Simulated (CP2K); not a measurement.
**B3LYP/6-31G(d) (spherical functions) run of CH4S2 (SMILES CSS)**

What is the vertical singlet–triplet gap of CH4S2 at B3LYP/6-31G* (spherical functions)? 

The results are computed with CP2K 2026.2.

1 further run of the same task is left out (set aside as unsound or not needed).

## Step 1: The molecule

CH4S2 has 7 atoms, charge 0, and is taken as a singlet. As SMILES, `CSS`. Geometry: relaxed at PBE0-D4/def2-TZVP. This is one conformer, not always the lowest.

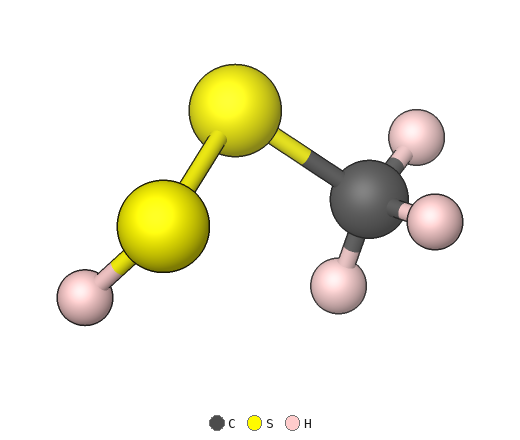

Viewed from a chosen angle; carbon dark grey, sulfur yellow, hydrogen pink.

## Step 2: A single-point energy at B3LYP/6-31G(d) (spherical functions)

run.inp reads:

```
&GLOBAL
  PROJECT run
  RUN_TYPE ENERGY
  PRINT_LEVEL MEDIUM
&END GLOBAL

&FORCE_EVAL
  METHOD QS
  &DFT
    BASIS_SET_FILE_NAME ./6_31gs.basis
    POTENTIAL_FILE_NAME POTENTIAL
    CHARGE 0
    MULTIPLICITY 1
    &QS
      METHOD GAPW
      EPS_DEFAULT 1.0E-10
    &END QS
    &MGRID
      CUTOFF 280
      REL_CUTOFF 50
      NGRIDS 4
    &END MGRID
    &POISSON
      PERIODIC NONE
      POISSON_SOLVER MULTIPOLE
    &END POISSON
    &SCF
      SCF_GUESS ATOMIC
      EPS_SCF 1.0E-07
      MAX_SCF 80
      ADDED_MOS 3
      &DIAGONALIZATION
        ALGORITHM STANDARD
      &END DIAGONALIZATION
      &MIXING
        METHOD DIRECT_P_MIXING
        ALPHA 0.4
      &END MIXING
    &END SCF
    &XC
      &XC_FUNCTIONAL
        &HYB_GGA_XC_B3LYP
        &END HYB_GGA_XC_B3LYP
      &END XC_FUNCTIONAL
      &HF
        FRACTION 0.2
        &SCREENING
          EPS_SCHWARZ 1.0E-10
          SCREEN_ON_INITIAL_P F
        &END SCREENING
        &INTERACTION_POTENTIAL
          POTENTIAL_TYPE COULOMB
        &END INTERACTION_POTENTIAL
        &MEMORY
          MAX_MEMORY 1050
        &END MEMORY
      &END HF
    &END XC
    &PRINT
      &MOMENTS
        PERIODIC F
        REFERENCE COM
        MAX_MOMENT 1
      &END MOMENTS
      &MO ON
        ENERGIES T
        OCCUPATION_NUMBERS T
        NDIGITS 6
        &EACH
          QS_SCF 0
        &END EACH
        ADD_LAST NUMERIC
      &END MO
      &LOWDIN ON
      &END LOWDIN
      &HIRSHFELD OFF
      &END HIRSHFELD
    &END PRINT
  &END DFT
  &SUBSYS
    &CELL
      ABC [angstrom] 10.5 10.1 9.2
      PERIODIC NONE
    &END CELL
    &COORD
      SCALED T
      C    0.40991429   0.59287129   0.47198370
      S    0.52119048   0.57132673   0.61927717
      S    0.66673333   0.46979208   0.52440761
      H    0.37060000   0.49815842   0.43724457
      H    0.45490476   0.64319802   0.38072283
      H    0.33326667   0.65477228   0.51484239
      H    0.62375238   0.34522772   0.54405978
    &END COORD
    &KIND C
      BASIS_SET 6-31Gs
      POTENTIAL ALL
      LEBEDEV_GRID 194
      RADIAL_GRID 100
    &END KIND
    &KIND S
      BASIS_SET 6-31Gs
      POTENTIAL ALL
      LEBEDEV_GRID 194
      RADIAL_GRID 100
    &END KIND
    &KIND H
      BASIS_SET 6-31Gs
      POTENTIAL ALL
      LEBEDEV_GRID 194
      RADIAL_GRID 100
    &END KIND
  &END SUBSYS
&END FORCE_EVAL
```

Run with:

```
$ OMP_NUM_THREADS=1 cp2k.psmp -i run.inp > run.out 2>&1
```

What it wrote:

```text
CP2K| version string:                                       CP2K version 2026.2
[...]
 GLOBAL| Method name                                                        CP2K
[...]
 GLOBAL| Run type                                                         ENERGY
[...]
 DFT| Spin restricted Kohn-Sham (RKS) calculation                            RKS
 DFT| Multiplicity                                                             1
[...]
 DFT| Charge                                                                   0
[...]
 FUNCTIONAL| HYB_GGA_XC_B3LYP:
[...]
 QS| Method:                                                                GAPW
[...]
 QS| Density cutoff [a.u.]:                                                140.0
[...]
 QS| Relative density cutoff [a.u.]:                                        25.0
[...]
                             - Atoms:                                          7
[...]
                             - Spherical basis functions:                     58
[...]
 Number of electrons:                                                         42
[...]
     1 P_Mix/Diag. 0.40E+00    2.9     0.44325620      -837.2781423677 -8.37E+02
[...]
    14 DIIS/Diag.  0.54E-07    1.2     0.00000006      -836.8820967124  0.00E+00
  *** SCF run converged in    14 steps ***
[...]
  Overlap energy of the core charge distribution:               0.00000288216585
  Self energy of the core charge distribution:               -378.64162671220885
  Core Hamiltonian energy:                                   -461.80358401755461
  Hartree energy:                                              86.86802425191637
  Exchange-correlation energy:                                 -7.29467458953195
  Hartree-Fock Exchange energy:                               -11.33688413076446
[...]
                     Mulliken Population Analysis
 #  Atom  Element  Kind  Atomic population                           Net charge
       1     C        1          6.584972                             -0.584972
       2     S        2         15.972310                              0.027690
       3     S        2         16.130057                             -0.130057
       4     H        3          0.812573                              0.187427
       5     H        3          0.801953                              0.198047
       6     H        3          0.809625                              0.190375
       7     H        3          0.888510                              0.111490
 # Total charge                             42.000000                 -0.000000
[...]
  Dipole moment [Debye]
    X= -0.1599994E+01 Y= -0.6734695E+00 Z= -0.1092766E+01  Total=      2.0512630
 ENERGY| Total FORCE_EVAL ( QS ) energy [hartree]           -836.882096712362113
[...]
```

It took 18 s on 1 thread of Arm Neoverse V2, shared host; peak memory 0.56 GiB.

## Step 3: The triplet

molecule.inp reads:

```
&GLOBAL
    PROJECT molecule
    RUN_TYPE ENERGY
    PRINT_LEVEL MEDIUM
&END GLOBAL

&FORCE_EVAL
    METHOD QUICKSTEP
    &DFT
        BASIS_SET_FILE_NAME ./6_31gs.basis
        POTENTIAL_FILE_NAME POTENTIAL
        CHARGE 0
        MULTIPLICITY 3
        UNRESTRICTED_KOHN_SHAM T
        ! Quickstep
        &QS
            METHOD GAPW
            EPS_DEFAULT 1.0E-10
        &END QS
        ! real-space grids
        &MGRID
            CUTOFF 280
            REL_CUTOFF 50
            NGRIDS 4
        &END MGRID
        &POISSON
            PERIODIC NONE
            POISSON_SOLVER MULTIPOLE
        &END POISSON
        ! self-consistent field
        &SCF
            SCF_GUESS ATOMIC
            EPS_SCF 1.0E-06
            MAX_SCF 30
            &OT ON
                MINIMIZER DIIS
                PRECONDITIONER FULL_ALL
            &END OT
            &OUTER_SCF
                EPS_SCF 1.0E-06
                MAX_SCF 10
            &END OUTER_SCF
        &END SCF
        &XC
            &XC_FUNCTIONAL
                &HYB_GGA_XC_B3LYP
                &END HYB_GGA_XC_B3LYP
            &END XC_FUNCTIONAL
            &HF
                FRACTION 0.2
                &SCREENING
                    EPS_SCHWARZ 1.0E-10
                    SCREEN_ON_INITIAL_P F
                &END SCREENING
                &INTERACTION_POTENTIAL
                    POTENTIAL_TYPE COULOMB
                &END INTERACTION_POTENTIAL
                &MEMORY
                    MAX_MEMORY 1050
                &END MEMORY
            &END HF
        &END XC
        ! extra output
        &PRINT
            &MOMENTS
                PERIODIC F
                REFERENCE COM
                MAX_MOMENT 1
            &END MOMENTS
            &MO_CUBES
                NLUMO 5
                NHOMO -1
                WRITE_CUBE F
            &END MO_CUBES
            &LOWDIN ON
            &END LOWDIN
            &HIRSHFELD OFF
            &END HIRSHFELD
            &MO_MOLDEN ON
                NDIGITS 8
                NLUMO 5
            &END MO_MOLDEN
        &END PRINT
    &END DFT
    ! atoms, cell and kinds
    &SUBSYS
        &CELL
            ABC [angstrom] 10.5 10.1 9.2
            PERIODIC NONE
        &END CELL
        &COORD
            C     -0.757700     0.531000    -0.254500
            S      0.410700     0.313400     1.100600
            S      1.938900    -0.712100     0.227800
            H     -1.170500    -0.425600    -0.574100
            H     -0.285300     1.039300    -1.094100
            H     -1.562500     1.156200     0.139800
            H      1.487600    -1.970200     0.408600
        &END COORD
        &TOPOLOGY
            &CENTER_COORDINATES
            &END CENTER_COORDINATES
        &END TOPOLOGY
        &KIND C
            BASIS_SET 6-31Gs
            POTENTIAL ALL
            LEBEDEV_GRID 194
            RADIAL_GRID 100
        &END KIND
        &KIND S
            BASIS_SET 6-31Gs
            POTENTIAL ALL
            LEBEDEV_GRID 194
            RADIAL_GRID 100
        &END KIND
        &KIND H
            BASIS_SET 6-31Gs
            POTENTIAL ALL
            LEBEDEV_GRID 194
            RADIAL_GRID 100
        &END KIND
    &END SUBSYS
&END FORCE_EVAL
```

Run with:

```
$ OMP_NUM_THREADS=1 cp2k.psmp molecule.inp > molecule.out
```

What it wrote:

```text
CP2K| version string:                                       CP2K version 2026.2
[...]
 GLOBAL| Method name                                                        CP2K
[...]
 GLOBAL| Run type                                                         ENERGY
[...]
 DFT| Spin unrestricted (spin-polarized) Kohn-Sham calculation               UKS
 DFT| Multiplicity                                                             3
[...]
 DFT| Charge                                                                   0
[...]
 FUNCTIONAL| HYB_GGA_XC_B3LYP:
[...]
 QS| Method:                                                                GAPW
[...]
 QS| Density cutoff [a.u.]:                                                140.0
[...]
 QS| Relative density cutoff [a.u.]:                                        25.0
[...]
                             - Atoms:                                          7
[...]
                             - Spherical basis functions:                     58
[...]
 Number of electrons:                                                         22
[...]
     1 OT DIIS     0.15E+00    3.7     0.28789541      -794.6406565616 -7.95E+02
[...]
    22 OT DIIS     0.15E+00    2.0     0.00000091      -836.7287073364 -2.34E-09
  *** SCF run converged in    22 steps ***
[...]
  Overlap energy of the core charge distribution:               0.00000288216492
  Self energy of the core charge distribution:               -378.64162671220885
  Core Hamiltonian energy:                                   -461.61492997384232
  Hartree energy:                                              86.81006922765943
  Exchange-correlation energy:                                 -7.29945160175640
  Hartree-Fock Exchange energy:                               -11.33610250327239
[...]
                     Mulliken Population Analysis
 #  Atom  Element  Kind  Atomic population (alpha,beta) Net charge  Spin moment
       1     C        1         3.284195     3.312969    -0.597165    -0.028774
       2     S        2         8.505232     7.352404     0.142364     1.152828
       3     S        2         8.540121     7.749770    -0.289890     0.790351
       4     H        3         0.410928     0.391219     0.197853     0.019709
       5     H        3         0.412348     0.374676     0.212977     0.037672
       6     H        3         0.397932     0.394346     0.207722     0.003587
       7     H        3         0.449244     0.424617     0.126139     0.024627
 # Total charge and spin       22.000000    20.000000     0.000000     2.000000
[...]
  Dipole moment [Debye]
    X= -0.2922947E+01 Y= -0.1671006E+00 Z= -0.8474440E+00  Total=      3.0479014
[...]
 HOMO - LUMO gap [eV] :    1.548840
 ENERGY| Total FORCE_EVAL ( QS ) energy [hartree]           -836.728707336432535
[...]
```

It took 1.8 min on 1 thread of Arm Neoverse V2, shared host; peak memory 0.7 GiB.

## Step 4: What came out

Level: B3LYP/6-31G* (spherical functions).

| quantity | value |
| --- | --- |
| singlet: total energy | -836.88210 Eh |
| singlet: dipole moment | 2.05 D |
| singlet: HOMO energy | -6.63 eV |
| singlet: LUMO energy | -0.65 eV |
| singlet: HOMO–LUMO gap | 5.98 eV |
| triplet: total energy | -836.72871 Eh |
| triplet: dipole moment | 3.05 D |
| triplet: HOMO energy (highest over α and β) | -2.58 eV |
| triplet: ⟨S²⟩ | 2.005 |
| vertical energy of the triplet above the singlet | 4.174 eV |

What this shows: At this shape the triplet lies 4.17 eV (96 kcal/mol) above the singlet.
